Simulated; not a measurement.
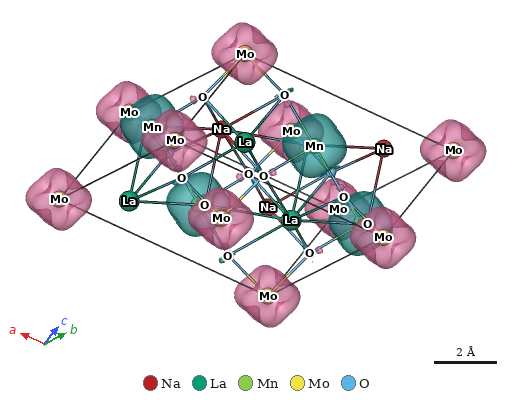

*NaLaMnMoO₆. Isosurfaces of the spin density at +0.06 (teal) and −0.06 e/Å³ (pink), seen at an oblique angle. Sticks mark near contacts.*

Space group Cm; a generated structure, not necessarily the stable one; the program warned that a starting moment wasn't kept; spin-polarised.

Method: Kohn-Sham DFT of a periodic cell, PBE, built-in PAW.

The density is the valence pseudo-density of a PAW calculation; it isn't the true density close to the nuclei.

Which atoms carry the moments, and with what signs?

Answer. The largest spin moments sit on Mn: +2.2 μB (×2) in one cell of 20 atoms, with smaller moments on other sites: Mo (up to −0.37 μB): parallel moments on the main sites in this solution. The cell of the calculation (10 atoms) carries 1.9 μB of net spin moment.

Timing: the run behind this (10 atoms in its input) took 37 s of wall time on 8 threads of Arm Neoverse V2, with a peak memory of 0.81 GiB. The host was shared, and the program was a development build.
